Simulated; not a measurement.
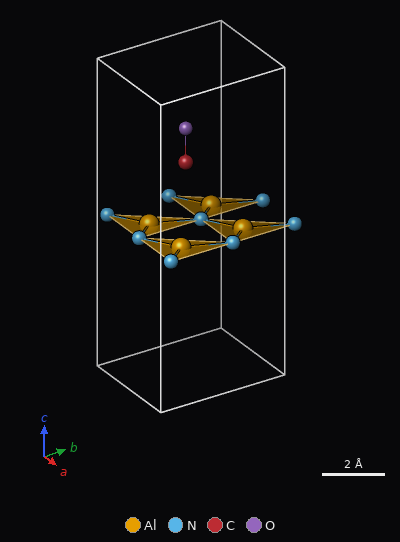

Fig. 1: The structure as given in the input (polyhedral view of the cell of the calculation, with the vacuum cut short, seen slightly off an axis; polyhedra are completed across the faces of the cell). An atom can appear more than once, as a periodic image.

**Geometry relaxation, with input and output: Al4CN4O (part 1 of 3)**

The run: geometry relaxation of Al4CN4O (slab, 10 atoms in the cell). Method and program: DFT PBE+D3(BJ), scalar-relativistic, plane waves, PAW, PAW set soft_1, no spin polarisation.

The input holds or restrains some coordinates. Forces given for the steps count only the free coordinates.

## Input
```yaml
crystal:
  lattice:
    - [6.2421699814, 1.0e-10, 0.0]
    - [-3.1210849907, 5.4058777786, 0.0]
    - [0.0, 0.0, 16.65]
  atoms:
    - { symbol: Al, position: [0.1666666667, 0.3333333333, 0.2402402402] }
    - { symbol: Al, position: [0.1666666667, 0.8333333333, 0.2402402402] }
    - { symbol: Al, position: [0.6666666667, 0.3333333333, 0.2402402402] }
    - { symbol: Al, position: [0.6666666667, 0.8333333333, 0.2402402402] }
    - { symbol: "N", position: [0.3333333333, 0.1666666667, 0.2402402402] }
    - { symbol: "N", position: [0.3333333333, 0.6666666667, 0.2402402402] }
    - { symbol: "N", position: [0.8333333333, 0.1666666667, 0.2402402402] }
    - { symbol: "N", position: [0.8333333333, 0.6666666667, 0.2402402402] }
    - { symbol: C, position: [0.4166666667, 0.5, 0.3771771772] }
    - { symbol: O, position: [0.4166666667, 0.5, 0.4462462462] }
basis:
  ecutwfc: 420
kpoints:
  mp_grid: { grid: [6, 6, 1] }
hamiltonian:
  xc: pbe
  pseudopotentials: { kind: paw, paw: { folder: soft_1 } }
  dispersion: d3bj
scf:
  occupations: { method: gaussian, width: 0.05 }
output:
  forces: true
  eigenvalues: true
  write_density: true
  write_potential: true
  elf: true
  volumetric_format: npy
relax:
  adjacent_minimum: "off"
  f_tol: 0.025
  max_steps: 16
  constraints: [{ sites: [0, 1, 2, 3, 4, 5, 6, 7] }, { sites: [8, 9], fix: xy }]
efield:
  axis: 3
  dipole_correction: true
  ramp_width: 0.04
```

Command:
```bash
dft run input.yaml --threads 1 --pin off --max-ram 3072MiB --backend cpu --events-out ev --progress --plain --runs-dir out
```

## The program's output
```
Engine: dft, x86_64-unknown-linux-gnu
Pseudopotentials: kind: paw
Pseudopotential: Al, paw, valence charge 3, recommended cutoff 420 eV (normal), [file]
Pseudopotential: N, paw, valence charge 5, recommended cutoff 420 eV (normal), [file]
Pseudopotential: C, paw, valence charge 4, recommended cutoff 420 eV (normal), [file]
Pseudopotential: O, paw, valence charge 6, recommended cutoff 420 eV (normal), [file]
Functional definition: PBE
  parameter kappa = 0.804
  parameter beta = 0.06672455060314922
  exchange = pbe_x(kappa = kappa, mu = beta*pi^2/3)
  correlation = pbe_c(beta = beta)
Crystal: 10 atoms, lattice volume = 561.844 Å³
Basis set: ecut = 420 eV, 10987 PW (Γ), exchange–correlation on 90×90×240 points (8 copies of the dense FFT grid, shifted against one another)
Bands: 31, of which v1, the nominal top of the filled ones, is band 21 counted from 1 (20 counted from 0)
Symmetry: 1 space group operations
Space group: P1 (ITA 1), of the structure as read, at distance tolerance 8.3e-5 Å
k-points: 20 of 36 (time reversal used)
Non-local potential: Al, projectors of the file, l = 0: 2, l = 1: 2, l = 2: 1
Non-local potential: N, projectors of the file, l = 0: 2, l = 1: 2, l = 2: 1
Non-local potential: C, projectors of the file, l = 0: 2, l = 1: 2, l = 2: 1
Non-local potential: O, projectors of the file, l = 0: 2, l = 1: 2, l = 2: 1
PAW form: soft (Blöchl's): semilocal exchange-correlation on the pseudo side does not see the compensation charge
PAW one-centre angular grid: Al, 110 points (default); XC on 64 Gauss nodes
PAW one-centre angular grid: N, 110 points (default); XC on 64 Gauss nodes
PAW one-centre angular grid: C, 110 points (default); XC on 64 Gauss nodes
PAW one-centre angular grid: O, 110 points (default); XC on 64 Gauss nodes
Initial density: superposition of atomic densities (neutral atoms: chi_scale 0, normalization atom)
Initial wavefunctions: pseudopotential atomic-orbital guess
Functional: x = pbe(κ = 0.804, μ = 0.2195149727645171), c = pbe(β = 0.06672455060314922)
SCF iter   1: F=—  HF=-4526.590121 eV  |F-HF|=—  |Δ(HF+E_count)|=         —  Δρ=8.50e-2  dr2=5.43e1  ethr=3.10e-3  p=0.000 e·Å  D=1.00e-6 V/Å  ΔV_dip=-0.00 eV  dr2_dipole=2.52e-3  V_vac-E_F(+/−)=8.17/8.17 eV  ⟨swp⟩=8.1  Hψ=3592  notcnv=0  defer=6
efield: sawtooth ramp at fractional position 0.8232 (placed from the atoms, in the widest stretch of the axis that holds none; the zero of the levels goes with the place), width 0.0400; the density the first Hamiltonian is built on has a dipole p = 0.000 e·Å; the dipole correction subtracts the counter field D = 1.00e-6 V/Å, which shifts the + side's vacuum level by -0.00 eV against the − side's; the planar-averaged density in the ramp window peaks in size at 1.7e-6 e/Å³
preconditioner: auto → Resta (q_TF=auto, 1.771 Å⁻¹)  ε∞=1.6  [insulator: Δε(μ)=5.352 eV  Ē_g=13.050 eV  σ=0.050 eV  W_gap=1.00  n_scr=50 (ndim 8)  ℏωp=9.9 eV  f_vac=0.627  D(μ)=0.00/eV (n_scr^D=0)  ε∞_Penn≈1.6  vacuum switching on, ρ_ref=1.2e-2 e/Å³]
SCF iter   2: F=—  HF=-4512.331104 eV  |F-HF|=—  |Δ(HF+E_count)|=    1.43e1  Δρ=4.65e-2  dr2=7.95e0  ethr=3.10e-3  p=0.017 e·Å  D=5.38e-3 V/Å  ΔV_dip=-0.09 eV  dr2_dipole=9.82e-3  V_vac-E_F(+/−)=4.42/4.51 eV  ⟨swp⟩=5.0  Hψ=2100  notcnv=0  defer=41
SCF iter   3: F=—  HF=-4510.411237 eV  |F-HF|=—  |Δ(HF+E_count)|=    1.92e0  Δρ=1.38e-2  dr2=9.28e-1  ethr=3.10e-3  p=-0.037 e·Å  D=-1.19e-2 V/Å  ΔV_dip=0.20 eV  dr2_dipole=2.95e-3  V_vac-E_F(+/−)=4.84/4.65 eV  ⟨swp⟩=3.0  Hψ=1407  notcnv=0  defer=40
SCF iter   4: F=—  HF=-4510.287432 eV  |F-HF|=—  |Δ(HF+E_count)|=   1.24e-1  Δρ=7.28e-3  dr2=5.09e-1  ethr=2.21e-3  p=0.071 e·Å  D=2.28e-2 V/Å  ΔV_dip=-0.38 eV  dr2_dipole=3.14e-2  V_vac-E_F(+/−)=4.12/4.50 eV  ⟨swp⟩=4.3  Hψ=1441  notcnv=0  defer=51
SCF iter   5: F=—  HF=-4510.175323 eV  |F-HF|=—  |Δ(HF+E_count)|=   1.12e-1  Δρ=1.57e-3  dr2=2.12e-2  ethr=1.21e-3  p=-0.022 e·Å  D=-7.09e-3 V/Å  ΔV_dip=0.12 eV  dr2_dipole=1.46e-3  V_vac-E_F(+/−)=4.09/3.97 eV  ⟨swp⟩=3.4  Hψ=1373  notcnv=0  defer=49
SCF iter   6: F=—  HF=-4510.170144 eV  |F-HF|=—  |Δ(HF+E_count)|=   5.18e-3  Δρ=8.14e-4  dr2=2.75e-3  ethr=5.04e-5  p=-0.047 e·Å  D=-1.50e-2 V/Å  ΔV_dip=0.25 eV  dr2_dipole=3.75e-5  V_vac-E_F(+/−)=4.19/3.94 eV  ⟨swp⟩=4.2  Hψ=1189  notcnv=0  defer=49
SCF iter   7: F=—  HF=-4510.169913 eV  |F-HF|=—  |Δ(HF+E_count)|=   2.31e-4  Δρ=2.85e-4  dr2=3.76e-4  ethr=6.55e-6  p=-0.044 e·Å  D=-1.40e-2 V/Å  ΔV_dip=0.23 eV  dr2_dipole=6.77e-6  V_vac-E_F(+/−)=4.20/3.97 eV  ⟨swp⟩=2.1  Hψ=984  notcnv=0  defer=45
SCF iter   8: F=—  HF=-4510.170172 eV  |F-HF|=—  |Δ(HF+E_count)|=   2.60e-4  Δρ=1.56e-4  dr2=1.72e-4  ethr=8.94e-7  p=-0.047 e·Å  D=-1.50e-2 V/Å  ΔV_dip=0.25 eV  dr2_dipole=7.77e-7  V_vac-E_F(+/−)=4.21/3.96 eV  ⟨swp⟩=2.8  Hψ=1049  notcnv=0  defer=45
SCF iter   9: F=-4510.170167 eV  HF=-4510.170167 eV  |F-HF|=2.75e-7  |Δ(HF+E_count)|=   5.54e-6  Δρ=3.57e-5  dr2=9.56e-6  ethr=3.72e-8  p=-0.047 e·Å  D=-1.51e-2 V/Å  ΔV_dip=0.25 eV  dr2_dipole=2.78e-7  V_vac-E_F(+/−)=4.21/3.96 eV  ⟨swp⟩=25.2  Hψ=7062  notcnv=0
SCF 1 converged in 9 iterations: F = -4510.170167 eV  dr2 = 9.56e-6
  greatest PAW one-centre occupation: 0.891 electrons in one spin orbital (limit 2), on the O atom at site 9 (counted from 0), in its partial waves of l = 0
relax step   1: F+E_penalty+E_count = -4510.17016703 eV  Δ(F+E_penalty+E_count) = +0.000e0 eV  max|allowed force component| = 1.675e0 eV/Å  Δτ_max = 0.0000 Å  (9 SCF iters, dr2 threshold 1.56e-5 eV, accepted)
Initial density: handed on by an earlier stage of this run
Initial wavefunctions: those handed on with the density
iter 1 solved again at ethr=7.55e-4 eV; its pass at ethr=3.10e-3 eV (dr2=3.17e-1 eV) is discarded
SCF iter   1: F=—  HF=-4510.339713 eV  |F-HF|=—  |Δ(HF+E_count)|=         —  Δρ=1.43e-2  dr2=3.17e-1  ethr=7.55e-4  p=-0.047 e·Å  D=-1.51e-2 V/Å  ΔV_dip=0.25 eV  dr2_dipole=2.14e-5  V_vac-E_F(+/−)=4.14/3.89 eV  ⟨swp⟩=1.9  Hψ=2927  notcnv=0  defer=39
efield: sawtooth ramp at fractional position 0.8232 (handed on by an earlier solve), width 0.0400; the density the first Hamiltonian is built on has a dipole p = -0.047 e·Å; the dipole correction subtracts the counter field D = -1.51e-2 V/Å, which shifts the + side's vacuum level by +0.25 eV against the − side's; the planar-averaged density in the ramp window peaks in size at 2.5e-6 e/Å³
preconditioner: auto → Resta (q_TF=auto, 1.771 Å⁻¹)  ε∞=1.9  [insulator: Δε(μ)=3.022 eV  Ē_g=10.244 eV  σ=0.050 eV  W_gap=1.00  n_scr=50 (ndim 8)  ℏωp=9.9 eV  f_vac=0.671  D(μ)=0.00/eV (n_scr^D=0)  ε∞_Penn≈1.9  vacuum switching on, ρ_ref=7.6e-3 e/Å³]
SCF iter   2: F=—  HF=-4510.315873 eV  |F-HF|=—  |Δ(HF+E_count)|=   2.38e-2  Δρ=7.52e-3  dr2=1.03e-1  ethr=7.54e-4  p=-0.047 e·Å  D=-1.51e-2 V/Å  ΔV_dip=0.25 eV  dr2_dipole=1.29e-3  V_vac-E_F(+/−)=4.16/3.91 eV  ⟨swp⟩=2.0  Hψ=1080  notcnv=0  defer=39
SCF iter   3: F=—  HF=-4510.314389 eV  |F-HF|=—  |Δ(HF+E_count)|=   1.48e-3  Δρ=4.15e-3  dr2=5.70e-2  ethr=2.45e-4  p=-0.009 e·Å  D=-2.98e-3 V/Å  ΔV_dip=0.05 eV  dr2_dipole=8.67e-4  V_vac-E_F(+/−)=4.01/3.96 eV  ⟨swp⟩=2.0  Hψ=1106  notcnv=0  defer=56
SCF iter   4: F=—  HF=-4510.305741 eV  |F-HF|=—  |Δ(HF+E_count)|=   8.65e-3  Δρ=3.34e-4  dr2=4.05e-4  ethr=1.36e-4  p=-0.021 e·Å  D=-6.91e-3 V/Å  ΔV_dip=0.12 eV  dr2_dipole=1.13e-5  V_vac-E_F(+/−)=4.04/3.93 eV  ⟨swp⟩=2.0  Hψ=1252  notcnv=0  defer=63
SCF iter   5: F=—  HF=-4510.305718 eV  |F-HF|=—  |Δ(HF+E_count)|=   2.26e-5  Δρ=1.60e-4  dr2=8.82e-5  ethr=2.38e-7  p=-0.019 e·Å  D=-6.14e-3 V/Å  ΔV_dip=0.10 eV  dr2_dipole=1.32e-6  V_vac-E_F(+/−)=4.04/3.93 eV  ⟨swp⟩=20.1  Hψ=6573  notcnv=0
SCF iter   6: F=-4510.305706 eV  HF=-4510.305719 eV  |F-HF|=1.38e-5  |Δ(HF+E_count)|=   1.09e-6  Δρ=6.81e-5  dr2=2.40e-5  ethr=2.10e-7  p=-0.019 e·Å  D=-6.07e-3 V/Å  ΔV_dip=0.10 eV  dr2_dipole=1.98e-6  V_vac-E_F(+/−)=4.04/3.94 eV  ⟨swp⟩=15.4  Hψ=6271  notcnv=0
SCF 2 converged in 6 iterations: F = -4510.305706 eV  dr2 = 2.40e-5
  greatest PAW one-centre occupation: 0.892 electrons in one spin orbital (limit 2), on the O atom at site 9 (counted from 0), in its partial waves of l = 0
relax step   2: F+E_penalty+E_count = -4510.30570560 eV  Δ(F+E_penalty+E_count) = -1.355e-1 eV  max|allowed force component| = 5.380e-1 eV/Å  Δτ_max = 0.1967 Å  (6 SCF iters, dr2 threshold 1.00e-4 eV, accepted)
iter 1 solved again at ethr=8.12e-4 eV; its pass at ethr=3.10e-3 eV (dr2=3.41e-1 eV) is discarded
SCF iter   1: F=—  HF=-4510.415737 eV  |F-HF|=—  |Δ(HF+E_count)|=         —  Δρ=1.46e-2  dr2=3.39e-1  ethr=8.12e-4  p=-0.019 e·Å  D=-6.07e-3 V/Å  ΔV_dip=0.10 eV  dr2_dipole=1.03e-4  V_vac-E_F(+/−)=3.98/3.88 eV  ⟨swp⟩=1.6  Hψ=2906  notcnv=0  defer=38
efield: sawtooth ramp at fractional position 0.8232 (handed on by an earlier solve), width 0.0400; the density the first Hamiltonian is built on has a dipole p = -0.019 e·Å; the dipole correction subtracts the counter field D = -6.07e-3 V/Å, which shifts the + side's vacuum level by +0.10 eV against the − side's; the planar-averaged density in the ramp window peaks in size at 2.6e-6 e/Å³
preconditioner: auto → Resta (q_TF=auto, 1.771 Å⁻¹)  ε∞=1.9  [insulator: Δε(μ)=2.997 eV  Ē_g=10.210 eV  σ=0.050 eV  W_gap=1.00  n_scr=50 (ndim 8)  ℏωp=9.9 eV  f_vac=0.667  D(μ)=0.00/eV (n_scr^D=0)  ε∞_Penn≈1.9  vacuum switching on, ρ_ref=7.6e-3 e/Å³]
SCF iter   2: F=—  HF=-4510.391004 eV  |F-HF|=—  |Δ(HF+E_count)|=   2.47e-2  Δρ=7.76e-3  dr2=1.16e-1  ethr=8.07e-4  p=-0.031 e·Å  D=-1.00e-2 V/Å  ΔV_dip=0.17 eV  dr2_dipole=1.57e-3  V_vac-E_F(+/−)=4.05/3.88 eV  ⟨swp⟩=2.0  Hψ=1091  notcnv=0  defer=38
SCF iter   3: F=—  HF=-4510.388108 eV  |F-HF|=—  |Δ(HF+E_count)|=   2.90e-3  Δρ=4.39e-3  dr2=6.32e-2  ethr=2.77e-4  p=0.009 e·Å  D=3.01e-3 V/Å  ΔV_dip=-0.05 eV  dr2_dipole=8.97e-4  V_vac-E_F(+/−)=3.89/3.94 eV  ⟨swp⟩=2.0  Hψ=1329  notcnv=0  defer=61
SCF iter   4: F=—  HF=-4510.378503 eV  |F-HF|=—  |Δ(HF+E_count)|=   9.61e-3  Δρ=3.12e-4  dr2=2.84e-4  ethr=1.51e-4  p=-0.002 e·Å  D=-7.12e-4 V/Å  ΔV_dip=0.01 eV  dr2_dipole=6.65e-7  V_vac-E_F(+/−)=3.93/3.92 eV  ⟨swp⟩=2.0  Hψ=1060  notcnv=0  defer=64
SCF iter   5: F=—  HF=-4510.378473 eV  |F-HF|=—  |Δ(HF+E_count)|=   2.99e-5  Δρ=1.42e-4  dr2=8.16e-5  ethr=6.76e-7  p=-0.001 e·Å  D=-3.99e-4 V/Å  ΔV_dip=0.01 eV  dr2_dipole=1.13e-6  V_vac-E_F(+/−)=3.93/3.92 eV  ⟨swp⟩=2.0  Hψ=902  notcnv=0  defer=64
SCF iter   6: F=-4510.378462 eV  HF=-4510.378468 eV  |F-HF|=6.45e-6  |Δ(HF+E_count)|=   4.46e-6  Δρ=4.08e-5  dr2=9.33e-6  ethr=4.31e-8  p=-0.002 e·Å  D=-5.58e-4 V/Å  ΔV_dip=0.01 eV  dr2_dipole=1.76e-8  V_vac-E_F(+/−)=3.93/3.92 eV  ⟨swp⟩=18.8  Hψ=6162  notcnv=0
SCF 3 converged in 6 iterations: F = -4510.378462 eV  dr2 = 9.33e-6
  greatest PAW one-centre occupation: 0.893 electrons in one spin orbital (limit 2), on the O atom at site 9 (counted from 0), in its partial waves of l = 0
relax step   3: F+E_penalty+E_count = -4510.37846190 eV  Δ(F+E_penalty+E_count) = -7.276e-2 eV  max|allowed force component| = 1.372e-1 eV/Å  Δτ_max = 0.1950 Å  (6 SCF iters, dr2 threshold 1.81e-5 eV, accepted)
iter 1 solved again at ethr=8.41e-4 eV; its pass at ethr=3.10e-3 eV (dr2=3.53e-1 eV) is discarded
```
